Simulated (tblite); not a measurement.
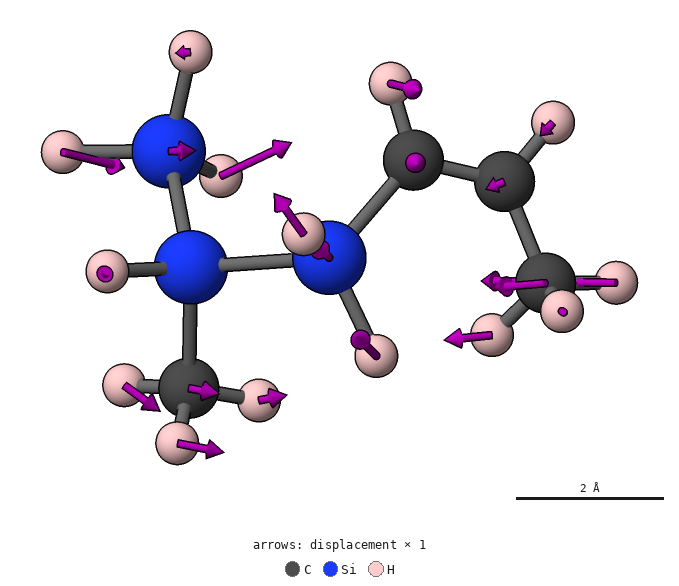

A relaxation of C$_{4}$H$_{14}$Si$_{3}$. The starting structure is drawn; purple arrows show the displacements, at their true length. The two geometries are superimposed by the best rigid fit.

The picture is a ball-and-stick view, seen at a tilt.

Theory: GFN2-xTB geometry optimisation, gas phase in tblite. 

### Atoms of which element are displaced furthest, and by how much?

Hydrogen: up to 2.22 Å, against 1.00 Å for carbon.

### What did the optimiser do to the structure, and how much energy did it gain?

The energy falls by 17.1 kcal/mol in 233 geometry steps. The atom that moves furthest after the best rigid fit is an H atom (2.22 Å). Largest moves by element: H 2.22 Å, C 1.00 Å, Si 0.67 Å. Among the contacts that change: Si–Si 2.197 → 2.333 Å, Si–Si 2.216 → 2.323 Å, C–Si 1.833 → 1.884 Å, C–H 1.120 → 1.087 Å. Bond angles that change, for instance: Si–C–H 104.4° → 111.8°, Si–Si–H 107.5° → 114.7°, C–C–Si 120.3° → 126.8°. Among other motions, groups turn about C–Si by about 55°, C–C by about 50°.

The GFN2-xTB geometry optimisation behind this (21 atoms in its input) needed 4.1 s (wall time) on one thread of Arm Neoverse N1, with a peak memory of 0.18 GiB. The host was shared, so the time is rough.
